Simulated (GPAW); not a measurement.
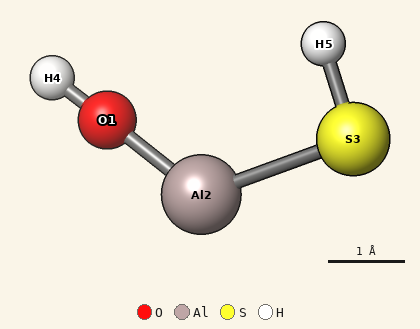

Fig. 1: The structure as given in the input (ball-and-stick view, seen at a tilt; atoms are numbered from 1 in the order of the input). Sticks mark near contacts. Bond lengths as drawn: Al–O 1.64 Å, Al–S 2.26 Å, H–O 0.95 Å and H–S 1.33 Å.

**Run report: AlH2SO, property calculation**

System: AlH2SO, multiplicity 2, SMILES [OH][Al][SH].
Method: revTPSS/plane waves, UKS, dispersion D3(0), scalar-relativistic datasets (GPAW 26.7.0).

The geometry comes from this level: GFN2-xTB.

Output:
```
__  _  _
 | _ |_)|_||  |
 |__||  | ||/\| - 26.7.0

units:  Angstrom and eV
cores:  1
OpenMP: False

Versions:
  Python: 3.12.14
  ASE:    3.29.0
  Numpy:  2.5.5
  Scipy:  1.18.1
  Libxc:  7.0.0

        _gpaw.cpython-312-aarch64-linux-gnu.so

Input parameters:
  mode=PW(ecut=400.0),
  convergence={'eigenstates': 1e-06},
  eigensolver=DirectOptimization(converge_unocc=False),
  maxiter=80,
  occupations=Occupations(name='fermi-dirac', width=0.0, fixmagmom=True),
  symmetry=Symmetry(point_group=False, time_reversal=False),
  xc=XC(name='revTPSS')

Diagonalizing LCAO Hamiltonian
Converting LCAO to pw mode
      .-----------------------.
     /|                       |
    / |                       |
   /  |                       |
  /   |                       |
 *    |           H           |
 |    |              S        |
 |    |   H O                 |
 |    .---------Al------------.
 |   /                       /
 |  /                       /
 | /                       /
 |/                       /
 *-----------------------*

Atoms  # Å, Bohr magnetons
|   | symbol |        x |        y |        z |    initial magnetic moments |
|---|--------|----------|----------|----------|-----------------------------|
| 0 |      O | 3.941250 | 3.048450 | 3.201890 | ( 0.0000,  0.0000,  0.3333) |
| 1 |     Al | 5.573060 | 3.000000 | 3.000000 | ( 0.0000,  0.0000,  0.3333) |
| 2 |      S | 6.934730 | 4.796090 | 3.167020 | ( 0.0000,  0.0000,  0.3333) |
| 3 |      H | 3.000000 | 3.063050 | 3.326050 | ( 0.0000,  0.0000,  0.0000) |
| 4 |      H | 5.887150 | 5.574350 | 3.411340 | ( 0.0000,  0.0000,  0.0000) |

Unit cell  # Å
| periodic |        x |        y |        z |  lengths |    angles |
|----------|----------|----------|----------|----------|-----------|
|      yes | 9.934730 | 0.000000 | 0.000000 | 9.934730 | 90.000000 |
|      yes | 0.000000 | 8.574350 | 0.000000 | 8.574350 | 90.000000 |
|      yes | 0.000000 | 0.000000 | 6.411340 | 6.411340 | 90.000000 |

Number of symmetries: 1
Symmetry operations  # r_c * U_cc + t_c -> r_c
|   | kind |            matrix            |
|---|------|------------------------------|
| 0 |  E   |  1, 0, 0,  0, 1, 0,  0, 0, 1 |

BZ-sampling:
  Number of BZ points: 1
  Number of IBZ points: 1

  Monkhorst-Pack size: [1, 1, 1]
  Monkhorst-Pack shift: [0, 0, 0]

K-points  # in reciprocal-cell coordinates
|   |                                coordinates |     weight |
|---|--------------------------------------------|------------|
| 0 | (  0.00000000,   0.00000000,   0.00000000) | 1.00000000 |

Plane wave coefficients: 4954
Cutoff: 400.0 eV

Spin-components: 2 (collinear spins)
Bands:           14
Projectors:      21
Spin-degeneracy: 1
Datatype:        float64

  Storage: CPU
  Wave functions: 2_219_392 bytes (2_219_392 per core)
  Projectors: 2_536_448 bytes (2_536_448 per core)

Parallelization:
  kpt:    1
  domain: 1
  band:   1

Density:
  Valence electrons: 17.0
  Components: 2
  Grid points: [48 40 30]
  Charge: 0.0  # |e|

Potential:
  Grid points: [48 40 30]

species:
  O:
    name:    Oxygen
    Z:       8.0
    valence: 6
    core:    2
    charge:  0.0  # [|e|]
    file:    O.PBE.gz
    compensation charges:
      type: gauss
      rc: 0.21  # [Å]
      lmax: 2
    cutoffs:
      filter: 1.17  # [Å]
      core: 0.83  # [Å]
    projectors
    | kind |    occ | energy [eV] | rcut [Å] |
    |------|--------|-------------|----------|
    |   2s |  2.000 |     -23.961 |    0.688 |
    |   2p |  4.000 |      -9.029 |    0.598 |
    |    s |        |       3.251 |    0.688 |
    |    p |        |      18.182 |    0.598 |
    |    d |        |       0.000 |    0.619 |

    Using partial waves for O as LCAO basis

  Al:
    name:    Aluminium
    Z:       13.0
    valence: 3
    core:    10
    charge:  0.0  # [|e|]
    file:    Al.PBE.gz
    compensation charges:
      type: gauss
      rc: 0.34  # [Å]
      lmax: 2
    cutoffs:
      filter: 1.91  # [Å]
      core: 2.36  # [Å]
    projectors
    | kind |    occ | energy [eV] | rcut [Å] |
    |------|--------|-------------|----------|
    |   3s |  2.000 |      -7.753 |    1.085 |
    |   3p |  1.000 |      -2.712 |    1.085 |
    |    s |        |      19.459 |    1.085 |
    |    p |        |      24.499 |    1.085 |
    |    d |        |       0.000 |    1.085 |

    Using partial waves for Al as LCAO basis

  S:
    name:    Sulfur
    Z:       16.0
    valence: 6
    core:    10
    charge:  0.0  # [|e|]
    file:    S.PBE.gz
    compensation charges:
      type: gauss
      rc: 0.24  # [Å]
      lmax: 2
    cutoffs:
      filter: 1.77  # [Å]
      core: 1.66  # [Å]
    projectors
    | kind |    occ | energy [eV] | rcut [Å] |
    |------|--------|-------------|----------|
    |   3s |  2.000 |     -17.254 |    0.974 |
    |   3p |  4.000 |      -7.008 |    0.979 |
    |    s |        |       9.957 |    0.974 |
    |    p |        |      20.203 |    0.979 |
    |    d |        |       0.000 |    0.900 |

    Using partial waves for S as LCAO basis

  H:
    name:    Hydrogen
    Z:       1.0
    valence: 1
    core:    0
    charge:  0.0  # [|e|]
    file:    H.PBE.gz
    compensation charges:
      type: gauss
      rc: 0.15  # [Å]
      lmax: 2
    cutoffs:
      filter: 0.85  # [Å]
      core: 0.53  # [Å]
    projectors
    | kind |    occ | energy [eV] | rcut [Å] |
    |------|--------|-------------|----------|
    |   1s |  1.000 |      -6.494 |    0.476 |
    |    s |        |      20.717 |    0.476 |
    |    p |        |       0.000 |    0.476 |

    Using partial waves for H as LCAO basis

Reference energy: -19526.875788  # eV

eigensolver:
  DirOptPWFD
  Converge bands: occupied

density mixing:
  MSR1-Mixer
  Pratt-step length: 0.05
  Maximum mixing coefficient: 0.75
  Old densities: 10
  SVD Regularization: 0.005
  Good broyden scale: 1.0
  Trust region scale: 1.0
  Backstep threshold: 4.0
  History deletion threshold: 6.0
  Fourier metric: weight=20.0, sigma=0.015

occupation numbers:
  Fixed magnetic moment: 1.000
  # Zero width

poisson solver:
  ecut: 3200.0  # eV

xc functional:
  name: revTPSS with 2 nearest neighbor stencil

Initialization done in: 2.162 s

convergence criteria:
- Maximum integral of absolute [eigenst]ate change: 1e-06 eV^2 / valence electron
- Maximum [total energy] change in last 3 cyles: 0.0005 eV / valence electron
- Maximum integral of absolute [dens]ity change: 0.0001 electrons / valence electron
maximum number of iterations: 80

SCF iterations
|iter     |     time |      energy | eigst |  dens |  magmom |
|---------|----------|-------------|-------|-------|---------|
|iter:   1| 00:00:06 |  -11.762564 | +0.82 |       |  +1.0000|
|iter:   2| 00:00:09 |  -22.651211 | -0.06 | -0.56 |  +1.0000|
|iter:   3| 00:00:12 |  -23.498412 | -1.04 | -0.70 |  +1.0000|
|iter:   4| 00:00:16 |  -23.651422 | -1.50 | -0.71 |  +1.0000|
|iter:   5| 00:00:19 |  -23.757404 | -1.77 | -0.76 |  +1.0000|
|iter:   6| 00:00:22 |  -23.773032 | -1.53 | -1.51 |  +1.0000|
|iter:   7| 00:00:25 |  -23.783591 | -2.76 | -1.49 |  +1.0000|
|iter:   8| 00:00:28 |  -23.786687 | -3.14 | -1.51 |  +1.0000|
|iter:   9| 00:00:32 |  -23.791050c| -3.32 | -1.53 |  +1.0000|
|iter:  10| 00:00:35 |  -23.791861c| -3.42 | -1.65 |  +1.0000|
|iter:  11| 00:00:38 |  -23.792475c| -4.00 | -1.85 |  +1.0000|
|iter:  12| 00:00:41 |  -23.792690c| -4.55 | -1.89 |  +1.0000|
|iter:  13| 00:00:45 |  -23.792798c| -4.79 | -2.54 |  +1.0000|
|iter:  14| 00:00:48 |  -23.792867c| -4.81 | -2.66 |  +1.0000|
|iter:  15| 00:00:51 |  -23.792897c| -4.91 | -2.95 |  +1.0000|
|iter:  16| 00:00:54 |  -23.792908c| -5.78 | -3.29 |  +1.0000|
|iter:  17| 00:00:58 |  -23.792913c| -6.15c| -3.93 |  +1.0000|
|iter:  18| 00:01:01 |  -23.792918c| -6.35c| -4.07c|  +1.0000|

Converged in 18 steps
SCF loop duration: 58.342 s (3.241 s/step)
Energy contributions relative to reference atoms: (reference = -19526.875788)

Energy contributions:
  Kinetic:          11.753508
  Coulomb:         -10.510102
  Zero:             -0.239481
  External:          0.000000
  Xc:              -24.796844
  Entropy:           0.000000
  Spinorbit:         0.000000
  ----------------------------
  Free energy:     -23.792918
  Extrapolated:    -23.792918

dipole moment: (-0.433043, -0.129335, 0.018260)  # |e|*Ang

Total magnetic moment: (0.000000, 0.000000, 0.999999)

Local magnetic moments
|        x |        y |         z |
|----------|----------|-----------|
| 0.000000 | 0.000000 |  0.023372 |  # O    0
| 0.000000 | 0.000000 |  0.215549 |  # Al   1
| 0.000000 | 0.000000 |  0.090661 |  # S    2
| 0.000000 | 0.000000 |  0.003829 |  # H    3
| 0.000000 | 0.000000 | -0.000038 |  # H    4

Fermi levels: 6.939, 6.568
Eigenvalues  # (at kpt = [0.000, 0.000, 0.000])
| band index |      eig [eV] | occ [0-1] |      eig [eV] | occ [0-1] |
|------------|---------------|-----------|---------------|-----------|
|          0 |       -24.658 |     1.000 |       -24.606 |     1.000 |
|        ... |               |           |               |           |
|          5 |        -7.304 |     1.000 |        -7.256 |     1.000 |
|          6 |        -7.155 |     1.000 |        -6.885 |     1.000 |
|          7 |        -5.519 |     1.000 |        -5.464 |     1.000 |
|          8 |        -4.122 |     1.000 |        -2.197 |     0.000 |
|          9 |         0.001 |     0.000 |         0.801 |     0.000 |
|         10 |         2.234 |     0.000 |         2.563 |     0.000 |
|         11 |         3.582 |     0.000 |         3.791 |     0.000 |
|         12 |         4.164 |     0.000 |         4.497 |     0.000 |
|         13 |         7.775 |     0.000 |         8.051 |     0.000 |

Gap: 3.278 eV
Transition (v -> c):
  (s=1, k=0, n=12, [0.00, 0.00, 0.00]) -> (s=0, k=0, n=13, [0.00, 0.00, 0.00])
No difference between direct/indirect transitions
Energy                  -23.83531 eV
```

This output came from the following input.

Input (mol.py):
```python
from ase.calculators.mixing import SumCalculator
from ase.io import read
from dftd3.ase import DFTD3
from gpaw import GPAW, PW

system = read("mol.xyz")
system.center(vacuum=3.0)
system.pbc = True
system.set_initial_magnetic_moments([0.333333, 0.333333, 0.333333, 0.0, 0.0])

calc = GPAW(mode=PW(400),
            xc="revTPSS",
            occupations={"name": "fermi-dirac", "width": 0.0, "fixmagmom": True},
            eigensolver="etdm-fdpw",
            convergence={"eigenstates": 1e-06},
            maxiter=80,
            symmetry="off",
            txt="-")
system.calc = SumCalculator([DFTD3(method="revTPSS", damping="d3zero"), calc])

energy = system.get_potential_energy()
print(f"Energy                  {energy:.5f} eV")
```

File mol.xyz:
```
5

O     -1.125990    -0.847940    -0.019370
Al     0.505820    -0.896390    -0.221260
S      1.867490     0.899700    -0.054240
H     -2.067240    -0.833340     0.104790
H      0.819910     1.677960     0.190080
```

Launch command:
```bash
python3 mol.py
```

Key numbers:

| quantity | value |
| --- | --- |
| outcome | converged |
| energy relative to the program's reference atoms | −23.8353 eV |
| dispersion energy | −0.001558 hartree |
| dipole moment | 2.17 D |
| hardware | 1 thread of Arm Neoverse V1, 24 GiB of memory available, shared host |
| wall time | 61 s |
| peak memory | 0.39 GiB |
